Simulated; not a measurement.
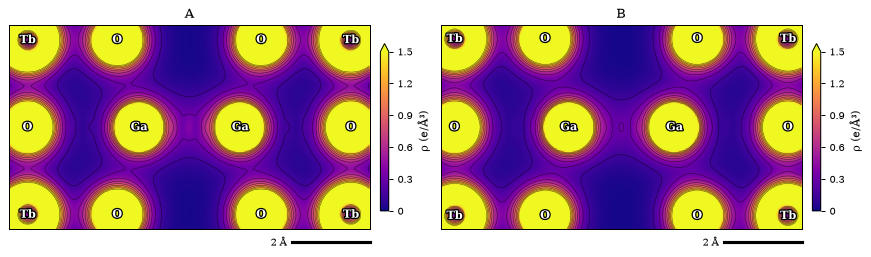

TbGa2O3. The valence electron density of two cells that differ in size and shape, on the (110) plane of each (indices in the axes of the calculation cell), at one length scale and on one colour scale: B has 15.2 Å³ an atom and A 14.3.

Space group P4/mmm; a generated structure, not necessarily the stable one; computed without spin polarisation; no Hubbard U on the f states and no spin–orbit coupling.

These are results of an electronic-structure code, DFT PBE, scalar-relativistic, plane waves, PAW; 4f electrons in the core of a trivalent norm-conserving potential, not measurements.

Core electrons are replaced by pseudopotentials, and the valence fields are smoothed inside the atomic spheres.

The larger cell:

```
Tb Ga O
1.0
     3.24605    0.00000    0.00000
     0.00000    3.24605    0.00000
     0.00000    0.00000    8.64992
Tb Ga O
1 2 3
Direct
  0.50000 0.50000 0.50000
  0.00000 0.00000 0.15854
  0.00000 0.00000 0.84146
  0.50000 0.50000 0.22808
  0.50000 0.50000 0.77192
  0.00000 0.00000 0.50000
```

The smaller cell: a = 3.202 Å, b = 3.202 Å, c = 8.386 Å, α = 90.00°, β = 90.00°, γ = 90.00°.

**What changes from the larger cell to the smaller?**

From the larger cell to the smaller, the shortest Tb–O contact goes from 2.30 to 2.26 Å, and the density at its midpoint from 0.45 to 0.48 e/Å³; Ga–O goes from 2.37 to 2.33 Å, and the density at its midpoint from 0.28 to 0.3 e/Å³; the pressure goes from −4.8 to 0.0 GPa.

Wall times with 6 atoms in the input: PBE cell relaxation, 16 s on 3 threads; PBE fixed-volume relaxation, 75 s on one thread. They ran on Intel Xeon 6975P-C (Granite Rapids). Launch command of the longer: `dft run input.yaml --threads 1 --pin off --max-ram 2816MiB --backend cpu --events-out ev --progress --plain --runs-dir out`. Each time covers all that its run computed. The hosts were shared, and the program was a development build.
